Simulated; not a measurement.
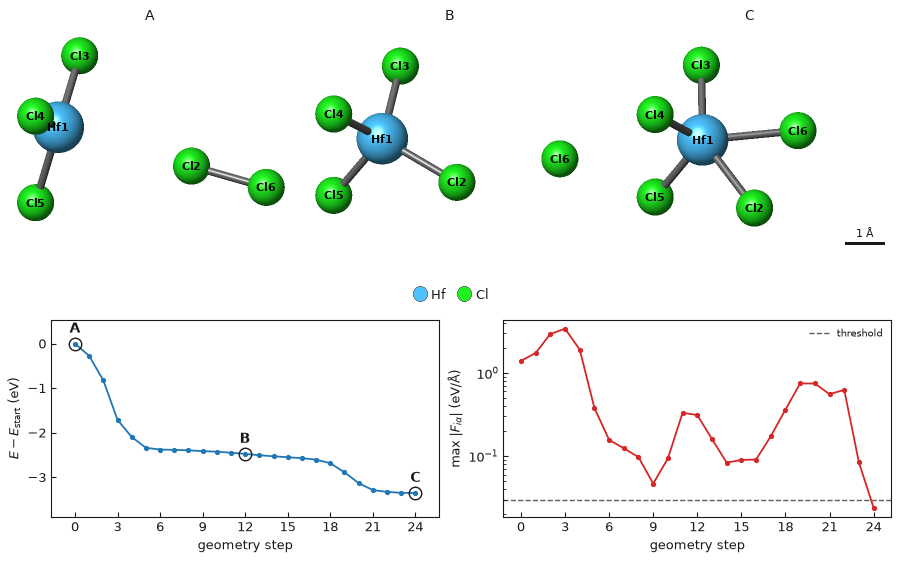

Frames of a relaxation of HfCl5 (multiplicity 2), marked on the history of the run. Style: ball-and-stick. Shown from a free direction.

The run was meant to prepare an end point of a later path (reaction) calculation, from a guessed geometry; whether the relaxed structure still is that end point isn't judged here.

These are results of an electronic-structure code, UKS PBE/def2-SVP, not measurements.

The input:
```yaml
crystal:
  periodic: [false, false, false]
  atoms:
    - { symbol: Hf, position_ang: [0.00062, 0.0, -0.57521] }
    - { symbol: Cl, position_ang: [-0.006324, 0.0, 3.129085] }
    - { symbol: Cl, position_ang: [2.324735, 0.0, -0.79534] }
    - { symbol: Cl, position_ang: [-1.160671, 2.01286, -0.797591] }
    - { symbol: Cl, position_ang: [-1.160671, -2.01286, -0.797591] }
    - { symbol: Cl, position_ang: [0.00491, 0.0, 5.199046] }
magnetization:
  spin_polarized: true
  initial_magnetization: 1
basis:
  gaussian: { orbitals: def2-SVP }
hamiltonian:
  xc: pbe
relax:
  f_tol: 0.03
  max_steps: 50
output:
  orbitals: {}
```

Launched with:
```bash
dft run input.yaml --threads 4 --pin off --max-ram 5120MiB --backend cpu --events-out ev --progress --plain --runs-dir out
```

### Describe the path.

Over 24 geometry steps the energy falls by 3.352 eV. The largest force component goes from 1.4 to 0.024 eV/Å. The largest move after the best rigid fit is that of Cl6, 2.54 Å. Largest moves by element: Cl 2.54 Å, Hf 1.23 Å. Near-neighbour distances that change, for instance: Hf1–Cl6 5.774 → 2.516 Å, Hf1–Cl2 3.704 → 2.555 Å, Cl2–Cl6 2.070 → 2.706 Å, Hf1–Cl3 2.335 → 2.368 Å. New bonds form, among them: Hf1–Cl2 (3.70 → 2.55 Å), Hf1–Cl6 (5.77 → 2.52 Å). Bonds break, among them: Cl2–Cl6 (2.07 → 2.71 Å). Bond angles that change, for instance: Cl3–Hf1–Cl4 119.1° → 102.0°, Cl4–Hf1–Cl5 119.1° → 110.1°. From step 0 to 12: Cl2 moves most (1.05 Å), energy −2.475 eV. From step 12 to 24: Cl6 moves most (1.75 Å), energy −0.877 eV.

```csv
step,"E − E(0), eV","largest force component, eV/Å"
0,0.0000,1.4001
1,-0.2743,1.7457
2,-0.8262,2.9537
3,-1.7111,3.4211
4,-2.0959,1.9199
5,-2.3386,0.3808
6,-2.3775,0.1569
7,-2.3846,0.1243
8,-2.3945,0.0973
9,-2.4139,0.0466
10,-2.4259,0.0937
11,-2.4481,0.3324
12,-2.4749,0.3122
13,-2.5052,0.1606
14,-2.5292,0.0835
15,-2.5500,0.0898
16,-2.5707,0.0910
17,-2.6045,0.1730
18,-2.6841,0.3629
19,-2.8872,0.7506
20,-3.1297,0.7489
21,-3.2883,0.5572
22,-3.3271,0.6276
23,-3.3501,0.0840
24,-3.3519,0.0238
```

Limits of the set-up: the start holds two separate molecules, 3.7 Å apart at their closest, whose relative position is a soft coordinate and is computed without a dispersion correction.

The PBE/def2-SVP relaxation behind this (6 atoms in its input) took 1.9 min of wall time on 4 threads of Arm Neoverse V1, with a peak memory of 0.36 GiB. The host was shared, and the program was a development build.
